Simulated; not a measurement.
# Calculations on BSiH5Cl2

Part 1: Relaxation

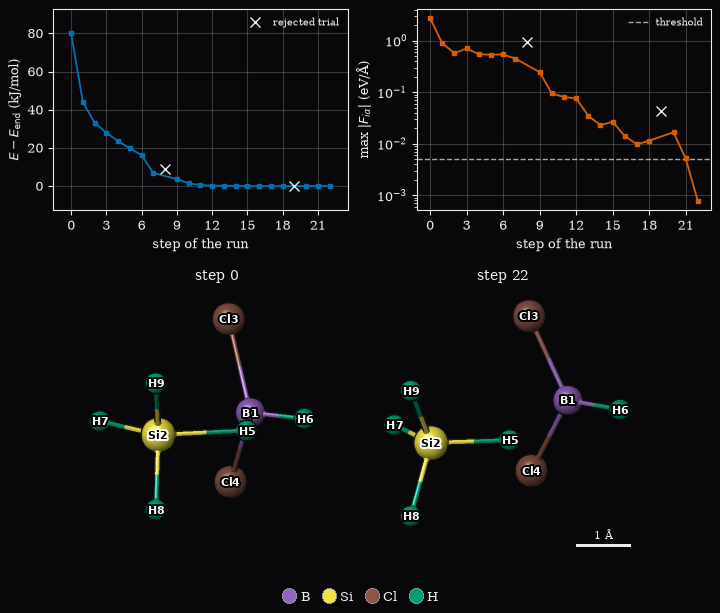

First and last geometry of a relaxation of BSiH5Cl2 (started from a transition state, displaced along its imaginary mode), with the history of the run. A ball-and-stick model, seen from a free direction.

The calculation used an electronic-structure code, RKS PBE0-D4/def2-TZVP.

Input file:
```yaml
crystal:
  periodic: [false, false, false]
  atoms:
    - {symbol: B, position_ang: [-0.820628, -0.173022, -0.781841]}
    - {symbol: Si, position_ang: [0.783403, 0.176481, 0.788381]}
    - {symbol: Cl, position_ang: [-0.113049, -1.699711, -1.521107]}
    - {symbol: Cl, position_ang: [-0.660850, 1.418572, -1.675918]}
    - {symbol: H, position_ang: [-0.828250, -0.129278, 0.490301]}
    - {symbol: H, position_ang: [-1.845343, -0.341010, -0.363242]}
    - {symbol: H, position_ang: [1.919656, 0.335683, -0.155143]}
    - {symbol: H, position_ang: [0.581147, 1.414836, 1.567868]}
    - {symbol: H, position_ang: [0.983813, -1.002452, 1.650603]}
basis:
  gaussian: {orbitals: def2-TZVP}
hamiltonian: {xc: pbe0, dispersion: d4}
relax: {f_tol: 0.005, max_steps: 200}
```

### Did the run converge, and what did it change?

It converged. After 20 accepted moves (22 points after the start) the energy has fallen by 80.1 kJ/mol. The largest force component goes from 2.8 to 0.00077 eV/Å. The line search rejected the trial steps at points 8, 19 of the run, counted from 0. The atom that moves furthest after the best rigid fit is B1 (1.00 Å). By element the largest moves are B 1.00 Å, H 0.82 Å, Si 0.61 Å, Cl 0.56 Å. Some distances before and after: B1–H5 1.273 → 2.848 Å, B1–Si2 2.272 → 3.829 Å, Si2–Cl4 3.115 → 4.124 Å, Si2–Cl3 3.108 → 4.103 Å. Bonds break, among them: B1–H5 (1.27 → 2.85 Å). Bond angles that change, for instance: H5–Si2–H7 130.2° → 109.2°, H5–Si2–H9 95.1° → 109.1°, H5–Si2–H8 96.6° → 109.1°.

Part 2: Relaxation

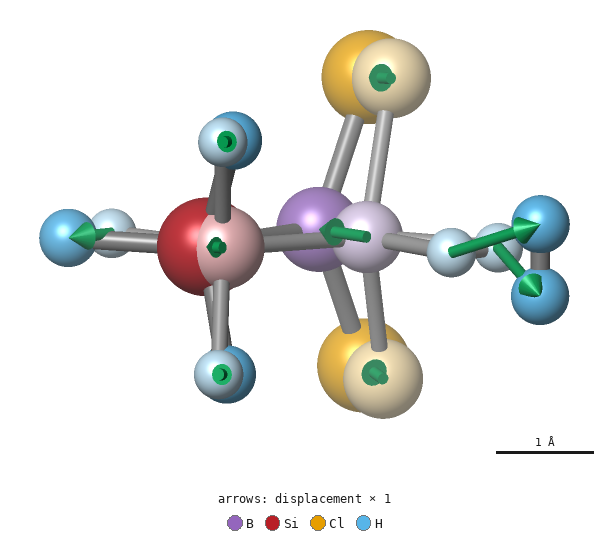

A relaxation of BSiH5Cl2 (started from a transition state, displaced along its imaginary mode). The starting structure is drawn faded, the final one solid; green arrows show the displacements, at their true length. The two geometries are superimposed by the best rigid fit.

Style: ball-and-stick. Shown at a tilt.

Level of theory: RKS PBE0-D4/def2-TZVP. (force threshold 0.005 eV/Å; at most 200 steps)

Describe the change and its energy.

The atom that moves furthest after the best rigid fit is an H atom (1.19 Å). By element the largest moves are H 1.19 Å, B 0.73 Å, Cl 0.46 Å, Si 0.23 Å. Among the contacts that change: B–H 1.439 → 3.207 Å, B–H 1.490 → 3.202 Å, B–Cl 1.808 → 1.744 Å, B–Si 1.958 → 2.019 Å. Bonds break, among them: B–H (1.44 → 3.21 Å). Bond angles that change, for instance: B–Si–H 100.0° → 107.7°, Si–B–Cl 114.5° → 120.7°, B–Si–H 113.9° → 110.8°. After 48 accepted moves (57 points after the start) the energy has fallen by 0.769 eV. The largest force component goes from 2.5 to 0.0012 eV/Å. The line search rejected the trial steps at points 11, 18, 21, 27, 29, 31, 37, 39 and more of the run, counted from 0. The forces were under the threshold at step 38 (counted from 0), but the run went on from there.

Part 3: Reaction

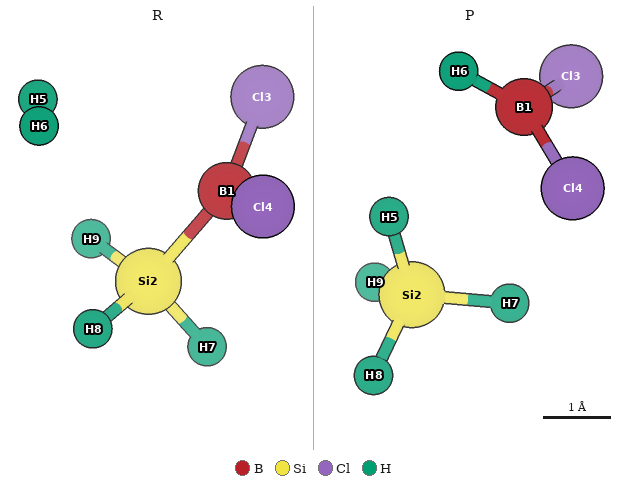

Reactant (R) and product (P) of one elementary step of BSiH₅Cl₂. A ball-and-stick model, seen from a free direction.

Stationary points at PBE0-D4/def2-TZVP, single-point energies with CCSD(T)/CBS, r2SCAN0-D4, B2PLYP, CCSD(T) (def2-TZVPP where no basis is named). The energies are electronic, without zero-point or thermal terms, and both ends are the relaxed geometries reached downhill from the saddle, with any fragments still in contact. CCSD(T)/CBS stands for a frozen-core estimate: MP2 correlation extrapolated from def2-TZVPP and def2-QZVPP, CCSD(T) minus MP2 from the smaller set.

> Predict the saddle point between them and the barrier.

Counted by bonded pieces, R holds H₂ + SiBH₃Cl₂ and P holds BHCl₂ + SiH₄. From R over the saddle to P, bonds form: B1–H6 (3.20 → 1.30 → 1.19 Å), Si2–H5 (3.51 → 2.02 → 1.49 Å). Bonds break: B1–Si2 (2.02 → 2.11 → 3.83 Å), H5–H6 (0.75 → 1.02 → 2.85 Å). The saddle has one imaginary mode, 825i cm⁻¹. The end P keeps a soft imaginary mode of 30i cm⁻¹, so it isn't quite a minimum. With CCSD(T)/CBS the barrier is 23.0 kcal/mol from R and 32.4 kcal/mol from P, and P lies 9.3 kcal/mol below R.

```csv
level,barrier from R (kcal/mol),barrier from P (kcal/mol),P less R (kcal/mol)
CCSD(T)/CBS,23.0,32.4,−9.3
r2SCAN0-D4,19.2,28.8,−9.6
B2PLYP,24.0,34.9,−10.9
CCSD(T),24.1,34.4,−10.3
```

Against CCSD(T)/CBS, B2PLYP comes closest on the barrier from R (+1.0 kcal/mol) and r2SCAN0-D4 misses most (−3.9 kcal/mol).

The saddle point in the same view, with dashed sticks for the bonds that form or break:

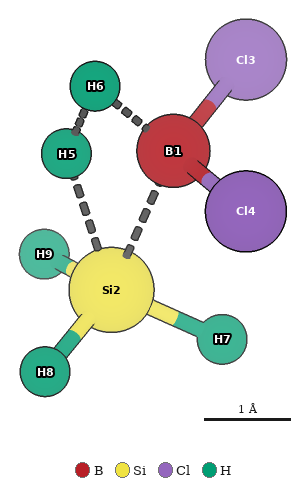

Limits of the set-up: the start holds two separate molecules, 3.2 Å apart at their closest, whose relative position is a soft coordinate.

Cost: 14 of the runs behind this (inputs of 9 atoms) took 4.3 s to 2.7 min of wall time each (median 68 s), on 4 threads (processor not recorded). Of these: r2SCAN0-D4/def2-TZVPP (3 runs), 4.3 to 4.6 s each; CCSD(T)/def2-TZVPP (3 runs), 73 to 74 s each; PBE0-D4/def2-TZVP vibrational analysis (3 runs), 97 s to 1.7 min each; PBE0-D4/def2-TZVP (2 runs), 64 s to 2.7 min each. Each time covers all that its run computed. The program was a development build.
